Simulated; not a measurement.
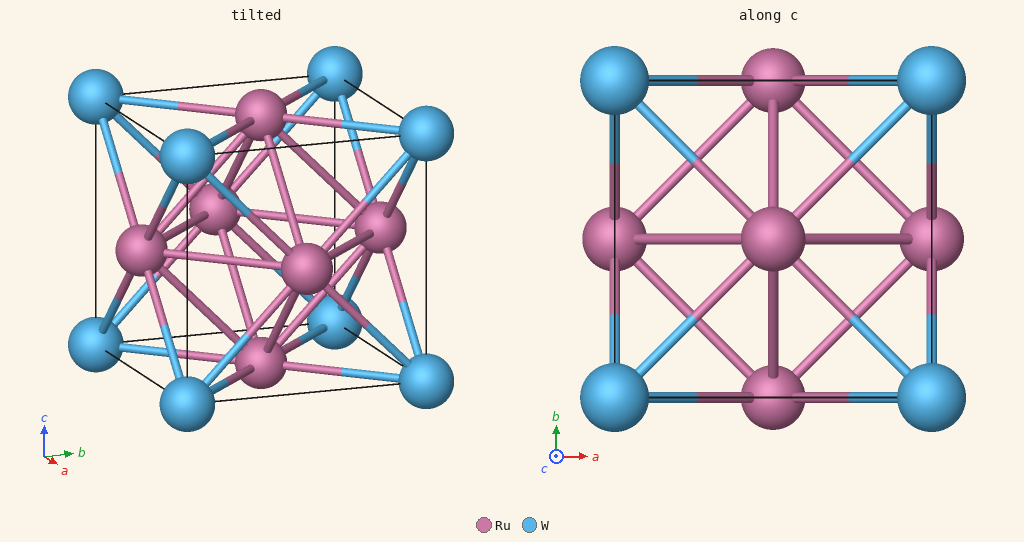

The crystal in a ball-and-stick representation, seen slightly off an axis and along the c axis. Thin lines show the conventional unit cell, with boundary atoms drawn in all their periodic places. Cell: a = 3.86 Å, b = 3.86 Å, c = 3.86 Å, α = 90.00°, β = 90.00°, γ = 90.00°.

The structure was taken from a structure type filled with these elements by a generator (whether the compound takes this form wasn't checked). Earlier steps of the study, as a rule a relaxation of our own, may have changed the cell and positions, so they can lie some per cent off the listed ones. It was the input of a calculation with the program.

Q: In words:

A: The stoichiometry is Ru3W. The structure has Pm-3m (No. 221) symmetry and a primitive cubic lattice. Structure type: Cu₃Au (L1₂) type. With Z = 1, the cell contains 3 Ru, 1 W. Each Ru has eight Ru and four W in a cuboctahedral arrangement (about 2.7 Å to Ru, 2.7 Å to W). W is coordinated by twelve Ru in a cuboctahedral arrangement at about 2.7 Å. The bonds build a three-dimensional framework.

The numbers come from an electronic-structure code, DFT LDA, scalar-relativistic, plane waves, PAW, using E_cut = 420 eV, 12×12×12 k-points, Gaussian smearing of 0.1 eV, no spin polarisation.

Q: How large a gap does the method give, if there is one?

A: A metal: bands cross the Fermi level.

Q: List the Bader charges.

A: Ru -0.28 e; W +0.83 e.

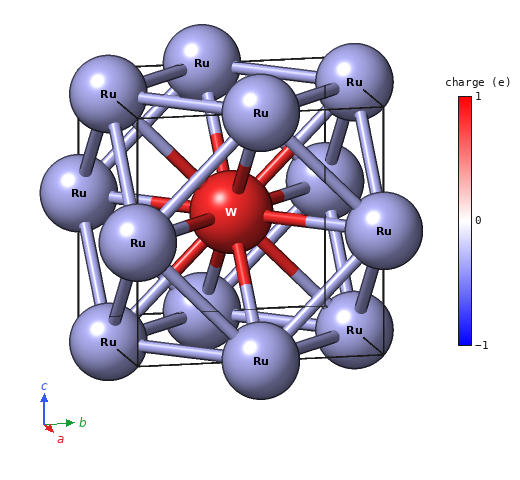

The atoms coloured by those charges. The run's cell of 4 atoms is drawn, so axes and origin can differ from the first picture.

Q: Does the calculation find this structure at rest?

A: No. All forces vanish to within 0.01 eV/Å. The pressure is -15.7 GPa, so the cell would contract.

The LDA single point behind this (4 atoms in its input) took 46 s of wall time on one thread of Arm Neoverse V2, with a peak memory of 0.44 GiB. The command was `dft run input.yaml --threads 1 --pin off --max-ram 3072MiB --backend cpu --events-out ev --progress --plain --runs-dir out`. The host was shared with other jobs. The program was a development build.
